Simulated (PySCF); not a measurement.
**One shape, several levels: CH6BNO2 (SMILES COB(N)O)**

Aim: a comparison of 6 runs (B3LYP/6-31G*, SVWN5/6-31G*, r2SCAN/6-31G*, wB97M-V/6-31G*, SCS-MP2/6-31G*, CCSD(T)/6-31G*) of CH6BNO2. Input form: a Python script.

The calculation is run with PySCF 2.14.0.

3 further runs of the same task are left out: 3 set aside as unsound or not needed.

## Step 1: The structure to begin with

The species is CH6BNO2 (11 atoms), meant as a singlet with charge 0. As SMILES, `COB(N)O`. The B3–N4 distance was set to 2.537 Å, away from the relaxed value. At this shape a bond of the SMILES string is far longer than usual.

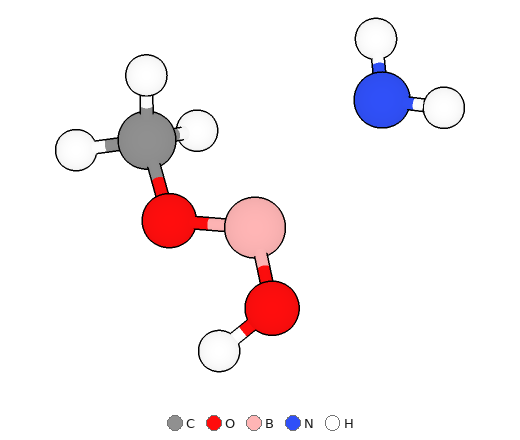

The structure, seen from a chosen angle (carbon grey, oxygen red, boron pink, nitrogen blue, hydrogen white).

## Step 2: The energy at B3LYP/6-31G(d) (spherical functions) (run 1)

Input file job.py:

```python
from pyscf import gto, dft

mol = gto.M(
    atom='''
C     -0.022358     0.791759     1.981960
O     -1.182558     0.042659     1.730760
B     -1.379858    -0.566541     0.513860
N      0.275800    -0.431900    -1.403700
O     -2.536858    -1.282941     0.337460
H      0.065442     1.641959     1.295360
H     -0.081458     1.178759     2.999860
H      0.881042     0.176159     1.899860
H      1.144100     0.066300    -1.366900
H      0.095200    -0.890900    -2.277500
H     -3.079958    -1.260941     1.127660
''',
    charge=0,
    basis='6-31g*',
    verbose=3,
    spin=0,
    max_memory=1860,
)

mf = dft.RKS(mol, xc='b3lyp')
mf.grids.level = 5
mf.conv_tol = 1e-10
mf.kernel()
if not mf.converged:
    mf = mf.newton().run(mf.mo_coeff, mf.mo_occ)

etot = mf.e_tot
print('E(%s) = %.9f' % ('B3LYP', etot))
```

The run is started by

```
$ OMP_NUM_THREADS=1 python job.py
```

What it wrote:

```text
converged SCF energy = -271.695483794655
E(B3LYP) = -271.695483795
```

Wall time 26 s (1 thread of Intel Xeon at 2.70GHz, shared host); peak memory 0.42 GiB.

## Step 3: A single-point energy at SVWN5/6-31G(d) (spherical functions) (run 2)

Input file run.py:

```python
from pyscf import gto, dft

mol = gto.Mole()
mol.atom = '''
C     -0.042250     1.496208     3.745362
O     -2.234711     0.080614     3.270662
B     -2.607554    -1.070607     0.971055
N      0.521186    -0.816173    -2.652609
O     -4.793967    -2.424407     0.637707
H      0.123667     3.102853     2.447876
H     -0.153933     2.227532     5.668914
H      1.664928     0.332892     3.590215
H      2.162036     0.125289    -2.583067
H      0.179902    -1.683557    -4.303851
H     -5.820277    -2.382833     2.130969
'''
mol.verbose = 3
mol.unit = 'bohr'
mol.max_memory = 1860
mol.basis = '6-31g*'
mol.build()

mf = dft.RKS(mol)
mf.xc = 'svwn'
mf.conv_tol = 1e-10
mf.grids.level = 5
mf.kernel()
if not mf.converged:
    mf = mf.newton().run(mf.mo_coeff, mf.mo_occ)

e_final = mf.e_tot
print('Final energy', e_final)
```

The run is started by

```
$ OMP_NUM_THREADS=1 python run.py
```

What it wrote:

```text
converged SCF energy = -269.491373618902
Final energy -269.4913736189019
```

Wall time 16 s (1 thread of Intel Xeon at 2.70GHz, shared host); peak memory 0.28 GiB.

Run 3 isn't shown in full; the table further down has it.

## Step 4: The energy at wB97M-V/6-31G(d) (spherical functions) (run 4)

Input file mol.xyz:

```xyz
11

C     -0.022358     0.791759     1.981960
O     -1.182558     0.042659     1.730760
B     -1.379858    -0.566541     0.513860
N      0.275800    -0.431900    -1.403700
O     -2.536858    -1.282941     0.337460
H      0.065442     1.641959     1.295360
H     -0.081458     1.178759     2.999860
H      0.881042     0.176159     1.899860
H      1.144100     0.066300    -1.366900
H      0.095200    -0.890900    -2.277500
H     -3.079958    -1.260941     1.127660
```

Input file run.py:

```python
from pyscf import gto, dft

mol = gto.M(
    atom='mol.xyz',
    max_memory=1860,
    charge=0,
    basis='6-31g*',
    verbose=4,
)

mf = dft.RKS(mol)
mf.xc = 'wb97m-v'
mf.conv_tol = 1e-10
mf.nlcgrids.level = 1
mf.grids.level = 5
mf.kernel()
if not mf.converged:
    mf = mf.newton().run(mf.mo_coeff, mf.mo_occ)

etot = mf.e_tot
print(f'total energy: {etot:.8f} hartree')
```

The run is started by

```
$ OMP_NUM_THREADS=1 python run.py
```

What it wrote:

```text
PySCF version 2.14.0

[... 95 lines left out ...]
converged SCF energy = -271.58017518934
total energy: -271.58017519 hartree
```

It took 2.5 min on 1 thread of Intel Xeon at 2.70GHz, shared host; peak memory 0.47 GiB.

Run 5 isn't shown in full; the table further down has it.

## Step 5: A single-point energy at CCSD(T)/6-31G(d) (spherical functions) (run 6)

Input file input.py:

```python
from pyscf import gto, scf, cc

mol = gto.Mole()
mol.atom = '''
C     -0.022358     0.791759     1.981960
O     -1.182558     0.042659     1.730760
B     -1.379858    -0.566541     0.513860
N      0.275800    -0.431900    -1.403700
O     -2.536858    -1.282941     0.337460
H      0.065442     1.641959     1.295360
H     -0.081458     1.178759     2.999860
H      0.881042     0.176159     1.899860
H      1.144100     0.066300    -1.366900
H      0.095200    -0.890900    -2.277500
H     -3.079958    -1.260941     1.127660
'''
mol.basis = '6-31g*'
mol.max_memory = 1860
mol.verbose = 4
mol.build()

mf = scf.RHF(mol)
mf.conv_tol = 1e-10
mf.kernel()
if not mf.converged:
    mf = mf.newton().run(mf.mo_coeff, mf.mo_occ)

mycc = cc.CCSD(mf, frozen=5)
mycc.kernel()
e_t = mycc.ccsd_t()
etot = mycc.e_tot + e_t
print('E(%s) = %.9f' % ('CCSD(T)', etot))
```

The run is started by

```
$ OMP_NUM_THREADS=1 python input.py
```

What it wrote:

```text
PySCF version 2.14.0

[... 69 lines left out ...]
converged SCF energy = -270.129412819903
[... 12 lines left out ...]
Init t2, MP2 energy = -270.859947895395  E_corr(MP2) -0.73053507549167
[... 13 lines left out ...]
CCSD converged
[... 2 lines left out ...]
E(CCSD(T)) = -270.921038505
```

It took 34 s on 1 thread of Intel Xeon at 2.70GHz, shared host; peak memory 0.42 GiB.

## Step 6: All runs side by side

| run | level | nlc grid | integration grid | energy (Eh) | dipole moment (D) of the reference | HOMO energy (eV) | LUMO energy (eV) | wall time |
| --- | --- | --- | --- | --- | --- | --- | --- | --- |
| 1 | B3LYP/6-31G* (spherical functions) | – | 5 | -271.695484 | 3.32 | -4.39 | -1.77 | 26 s |
| 2 | SVWN5/6-31G* (spherical functions) | – | 5 | -269.491374 | 3.12 | -3.25 | -2.51 | 16 s |
| 3 | r2SCAN/6-31G* (spherical functions) | – | 5 | -271.536395 | 3.32 | -3.46 | -2.30 | 48 s |
| 4 | wB97M-V/6-31G* (spherical functions) | 1 | 5 | -271.580175 | 3.53 | -7.04 | 0.59 | 2.5 min |
| 5 | SCS-MP2/6-31G* (spherical functions) | – | – | -270.844376 | 3.90 | -8.49 | 2.20 | 1.9 s |
| 6 | CCSD(T)/6-31G* (spherical functions) | – | – | -270.921039 | 3.90 | -8.49 | 2.20 | 34 s |

## Step 7: Outcome

| quantity | value |
| --- | --- |
| run 6: total energy | -270.92104 Eh |
| run 6: dipole moment (Hartree–Fock density) | 3.90 D |
| run 6: HOMO energy (Hartree–Fock orbitals) | -8.49 eV |
| run 6: LUMO energy (Hartree–Fock orbitals) | 2.20 eV |
| run 6: HOMO–LUMO gap (Hartree–Fock orbitals) | 10.68 eV |
| run 6: correlation energy (5 core orbitals frozen) | -791.6 mEh |
| run 6: (T) correction | -22.25 mEh |
| run 6: T1 diagnostic | 0.019 |

Over runs 1, 2, 3, 4 the dipole moment (its size) runs from 3.12 D (SVWN5/6-31G*) to 3.53 D (wB97M-V/6-31G*). Over runs 1, 2, 3, 4 the HOMO–LUMO gap runs from 0.74 eV (SVWN5/6-31G*) to 7.63 eV (wB97M-V/6-31G*). Totals of different functionals can't be ranked against each other. All runs together took 4.5 min, the longest 2.5 min.
